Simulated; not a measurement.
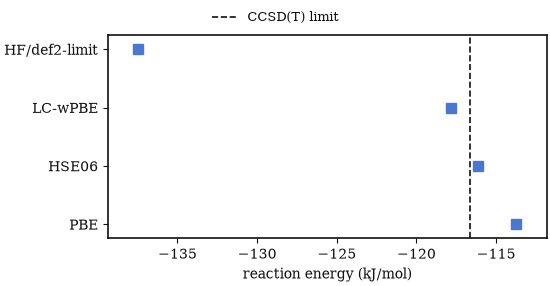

Electronic reaction energy of C₂H₆BClS (CCB(S)Cl) + SiH₄O (O[SiH3]) → BSiH₄SOCl ([SiH3]OB(S)Cl) + C₂H₆ (CC) (SMILES in brackets) at several levels (functionals in def2-TZVPP unless a basis is named), isolated molecules at PBE0-D4 triple-zeta geometries, minima by their frequencies, no zero-point or thermal terms. The line is frozen-core CCSD(T) at the basis limit (MP2 extrapolated from triple and quadruple zeta, plus CCSD(T) less MP2 in a smaller set).

Question: What range do the values span, the line included?

Answer: From −137.5 kJ/mol (HF/def2-limit) to −113.7 kJ/mol (PBE).

Question: What do zero-point energy and temperature add?

Answer: Zero-point change 2.0 kJ/mol; at 298.15 K and 1 bar the CCSD(T) limit plus thermal terms gives an enthalpy of reaction of −114.1 and a free energy of −111.1 kJ/mol (harmonic PBE0-D4 modes, ideal gas).

Note: one conformer of each flexible molecule.
